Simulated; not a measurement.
# Run report: GaP, single-point calculation

- system: GaP (4 atoms in the cell)
- method: DFT, PBE, PAW with the program's default frozen-core files, scalar-relativistic, no spin polarisation

It belongs to a series of runs on one base structure; here: bulk in the slab's orientation, PAW files. Figures and captions count atoms from 1; the log counts them from 0 in places.

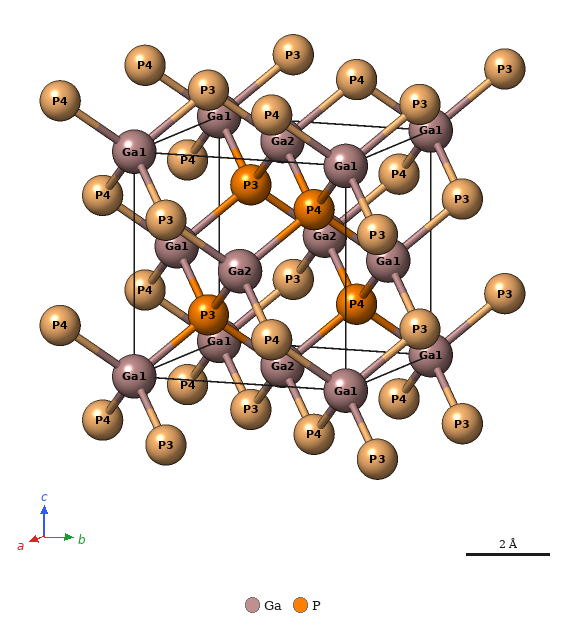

**Figure 1.** The structure (ball-and-stick view of the cell 2 times as large as that of the calculation, set on its symmetry axes, seen slightly off an axis; neighbours outside the cell are drawn fainter; atoms are numbered from 1 in the order of the input). Near neighbours in the crystal (not all of them lie inside the picture): Ga has 4 P at 2.38 Å; P has 4 Ga at 2.38 Å.

**The input**
```yaml
crystal:
  lattice:
    - [-2.7529909719, 2.7529909719, 0.0]
    - [0.0, 0.0, 5.5059819439]
    - [2.7529909719, 2.7529909719, 0.0]
  atoms:
    - { symbol: Ga, position: [0.0, 0.0, 0.0] }
    - { symbol: Ga, position: [0.5, 0.5, 0.5] }
    - { symbol: P, position: [0.0, 0.25, 0.5] }
    - { symbol: P, position: [0.5, 0.75, 0.0] }
kpoints:
  mp_grid: { grid: [8, 6, 8] }
scf:
  occupations: { method: fermi_dirac, width: 0.02 }
hamiltonian:
  xc: pbe
  pseudopotentials: { kind: paw }
output:
  forces: true
  stress: true
  eigenvalues: true
```

Run on 2 threads of Intel Xeon (Sapphire Rapids), 64 GiB of memory available, shared host.

Launched with:
```bash
dft run input.yaml --threads 2 --pin off --max-ram 4096MiB --backend cpu --events-out ev --progress --plain --runs-dir out
```

**Output**
```
Engine: dft, x86_64-unknown-linux-gnu
Pseudopotentials: kind: paw
Pseudopotential: Ga, paw, valence charge 13, recommended cutoff 420 eV (normal), Ga.paw
Pseudopotential: P, paw, valence charge 5, recommended cutoff 420 eV (normal), P.paw
Functional definition: PBE
  parameter kappa = 0.804
  parameter beta = 0.06672455060314922
  exchange = pbe_x(kappa = kappa, mu = beta*pi^2/3)
  correlation = pbe_c(beta = beta)
Crystal: 4 atoms, lattice volume = 83.459 Å³
Basis set: ecut = 420 eV, 1659 PW (Γ), exchange–correlation on 54×80×54 points (8 copies of the dense FFT grid, shifted against one another)
Bands: 22, of which v1, the nominal top of the filled ones, is band 18 counted from 1 (17 counted from 0)
Symmetry: 16 space group operations
Space group: F-43m (ITA 216), of the structure as read, at distance tolerance 4.4e-5 Å
k-points: 60 of 384 (time reversal used)
Non-local potential: Ga, projectors of the file, l = 0: 2, l = 1: 2, l = 2: 3, l = 3: 1
Non-local potential: P, projectors of the file, l = 0: 2, l = 1: 2, l = 2: 2
PAW form: soft (Blöchl's): semilocal exchange-correlation on the pseudo side does not see the compensation charge
PAW one-centre angular grid: Ga, 590 points (default); XC on 64 Gauss nodes
PAW one-centre angular grid: P, 110 points (default); XC on 64 Gauss nodes
Initial density: superposition of atomic densities (neutral atoms: chi_scale 0, normalization atom), corrected by the library's trained network
Initial wavefunctions: pseudopotential atomic-orbital guess
Functional: x = pbe(κ = 0.804, μ = 0.2195149727645171), c = pbe(β = 0.06672455060314922)
SCF iter   1: F=—  HF=-9079.120914 eV  |F-HF|=—  |Δ(HF+E_count)|=         —  Δρ=1.50e-3  dr2=3.04e-3  ethr=1.77e-3  ⟨swp⟩=6.7  Hψ=6723  notcnv=0
preconditioner: auto → Resta (q_TF=auto, 2.372 Å⁻¹)  ε∞=4.1  [insulator: Δε(μ)=1.573 eV  Ē_g=13.823 eV  σ=0.020 eV  W_gap=1.00  n_scr=20 (ndim 8)  ℏωp=24.4 eV  f_vac=0.016  D(μ)=0.00/eV (n_scr^D=0)  ε∞_Penn≈4.1]
SCF iter   2: F=—  HF=-9079.118013 eV  |F-HF|=—  |Δ(HF+E_count)|=   2.90e-3  Δρ=1.05e-3  dr2=9.30e-4  ethr=8.45e-6  ⟨swp⟩=2.3  Hψ=3142  notcnv=0
SCF iter   3: F=—  HF=-9079.117931 eV  |F-HF|=—  |Δ(HF+E_count)|=   8.22e-5  Δρ=4.25e-4  dr2=2.64e-4  ethr=2.58e-6  ⟨swp⟩=2.0  Hψ=2150  notcnv=0
SCF iter   4: F=—  HF=-9079.118022 eV  |F-HF|=—  |Δ(HF+E_count)|=   9.11e-5  Δρ=2.04e-4  dr2=3.12e-5  ethr=7.34e-7  ⟨swp⟩=2.0  Hψ=1796  notcnv=0
SCF iter   5: F=—  HF=-9079.118041 eV  |F-HF|=—  |Δ(HF+E_count)|=   1.95e-5  Δρ=4.93e-5  dr2=3.00e-6  ethr=8.67e-8  ⟨swp⟩=2.0  Hψ=2391  notcnv=0
SCF iter   6: F=—  HF=-9079.118046 eV  |F-HF|=—  |Δ(HF+E_count)|=   4.84e-6  Δρ=1.63e-5  dr2=1.20e-7  ethr=8.34e-9  ⟨swp⟩=2.0  Hψ=2400  notcnv=0
SCF iter   7: F=-9079.118046 eV  HF=-9079.118046 eV  |F-HF|=1.60e-9  |Δ(HF+E_count)|=   1.75e-7  Δρ=1.16e-6  dr2=1.26e-9  ethr=2.78e-10  ⟨swp⟩=6.8  Hψ=6153  notcnv=0
SCF 1 converged in 7 iterations: F = -9079.118046 eV  dr2 = 1.26e-9
  greatest PAW one-centre occupation: 0.994 electrons in one spin orbital (limit 2), on the Ga atom at site 1 (counted from 0), in its partial waves of l = 2
SCF converged after 7 iterations
Free energy (F): -9079.118046 eV
Harris-Foulkes:  -9079.118046 eV  (|F-HF|=1.60e-9)
Internal energy: -9079.118046 eV  (E = F + TS)
E sigma→0 (E₀):  -9079.118046 eV
Fermi energy:    7.492920 eV
--- Per-component energies (eV) ---
  E_band       = -127.539143
  E_kinetic    = 370.735947
  E_local      = -4441.494776  (includes V_loc(G=0)·N_el)
  E_nonlocal   = 917.642972
  E_hartree    = 2050.537030
  E_xc         = -260.611019
  E_vxc        = -236.804108  (∫ρ·V_xc dr)
  E_paw        = -5117.092312  (= ΣΔE_a)
  E_vpaw       = -838.692030  (= ΣTr[D̂ρ^β])
  E_aug_tail   = -0.000171  (compensation charges beyond the density's cutoff)
  E_ewald      = -2598.835717
  E_smearing   = -0.000000  (= −TS)
  E_closure    = 0.000000  (closes the sum)
  Σ components = -9079.118046   (vs F -9079.118046, Δ=0.00e0)
--- Forces (eV/Å), atoms counted from 1 ---
  atom   1  Ga    -0.00000000     0.00000000     0.00000000
  atom   2  Ga    -0.00000000     0.00000000     0.00000000
  atom   3  P      0.00000000    -0.00000000    -0.00000000
  atom   4  P      0.00000000    -0.00000000    -0.00000000
  max |Σ_I F_I| component: 1.23e-16 eV/Å
--- Stress (GPa, compression-positive) ---
        0.016830      -0.000000       0.000000
       -0.000000       0.016830      -0.000000
        0.000000      -0.000000      -0.010450
  P = ⅓ Tr σ = 0.0077 GPa (0.077 kbar)
--- Band table (eV; the first three rows and the last of 60) ---
  k-point 0: bands = ["-7.8828", "-7.7759", "-7.7759", "-7.7758", "-7.7169", "-7.7166", "-7.7166", "-7.6853", "-7.6851", "-7.6655", "-5.5608", "-2.7343", "0.0938", "4.1281", "4.1281", "6.7065", "6.7067", "6.7067", "8.2857", "8.4247", "8.5563", "10.5993"]
  k-point 1: bands = ["-7.8784", "-7.7846", "-7.7735", "-7.7717", "-7.7233", "-7.7188", "-7.7115", "-7.6859", "-7.6846", "-7.6679", "-5.4306", "-2.7183", "0.1447", "3.5979", "4.2348", "5.5619", "6.3340", "6.6484", "8.5971", "9.0207", "9.4671", "10.6520"]
  k-point 2: bands = ["-7.8680", "-7.8051", "-7.7667", "-7.7628", "-7.7340", "-7.7248", "-7.7022", "-7.6876", "-7.6828", "-7.6740", "-5.0525", "-2.7715", "0.2933", "2.9293", "3.9538", "4.5417", "5.4212", "6.4475", "8.9221", "9.5743", "10.9839", "11.0866"]
  k-point 59: bands = ["-7.8650", "-7.8650", "-7.7409", "-7.7409", "-7.7213", "-7.7213", "-7.6986", "-7.6986", "-7.6773", "-7.6773", "-2.6526", "-2.6526", "0.2884", "0.2884", "3.2740", "3.2740", "3.4313", "3.4313", "11.4013", "11.4013", "11.4367", "11.4367"]
```

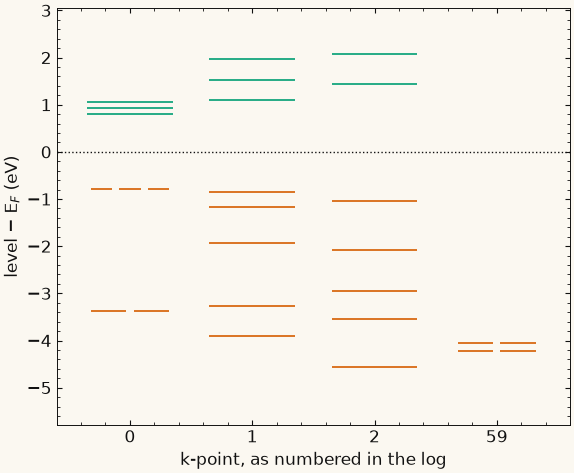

**Figure 2.** Kohn–Sham levels near the Fermi level (dotted) at the few k-points that the log prints; levels within 0.02 eV of each other stand side by side. Among these points the highest filled and lowest empty levels are 1.58 eV apart, which is the gap on the mesh.

**Summary**

```csv
quantity,value
outcome,converged
space group (tolerance 0.01 Å),F-43m (216)
electrons treated,36
free energy,−9079.1180 eV
Fermi energy,7.493 eV
gap on the k-point mesh,1.58 eV
pressure,0.01 GPa
largest force (length of the vector),under 0.001 eV/Å
wall time,3.9 s (CPU time 7.5 s)
peak memory,0.41 GiB
```
